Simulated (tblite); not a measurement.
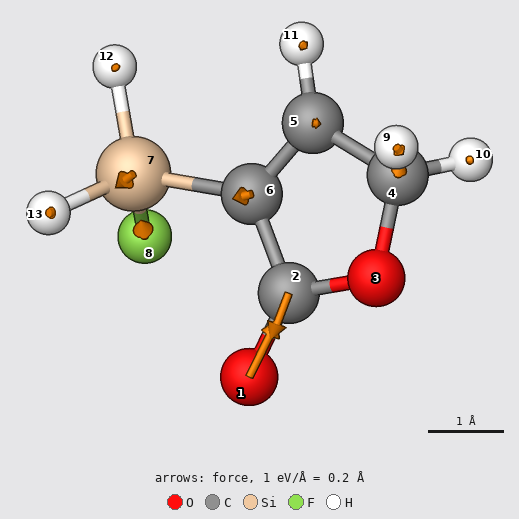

Starting geometry of C₄H₅FO₂Si with the computed forces as orange arrows. A ball-and-stick model, seen at a tilt.

Theory: GFN2-xTB geometry optimisation, gas phase in tblite 0.8.0. 

> Is this structure relaxed? If not, where do the atoms go?

It isn't relaxed: the largest force vector, on O1, is 4.46 eV/Å. The final displacements have little in common with the starting forces (cosine between the two patterns 0.23). Over 132 geometry steps the energy falls by 0.602 eV. The largest move after the best rigid fit is that of H13, 2.27 Å. Largest moves by element: H 2.27 Å, F 2.23 Å, O 0.95 Å, C 0.53 Å, Si 0.17 Å. Some distances before and after: Si7–F8 1.689 → 1.615 Å, O1–C2 1.261 → 1.200 Å, Si7–H13 1.496 → 1.453 Å, C4–H9 1.126 → 1.096 Å. Bond angles that change, for instance: H12–Si7–H13 106.5° → 117.1°, C5–C4–H9 104.8° → 112.5°, F8–Si7–H12 112.7° → 105.5°. Among other motions, torsion angles change about C6–Si7 by about 120°. The run took 0.83 s on 1 thread of Arm Neoverse V1, with other jobs on the host.
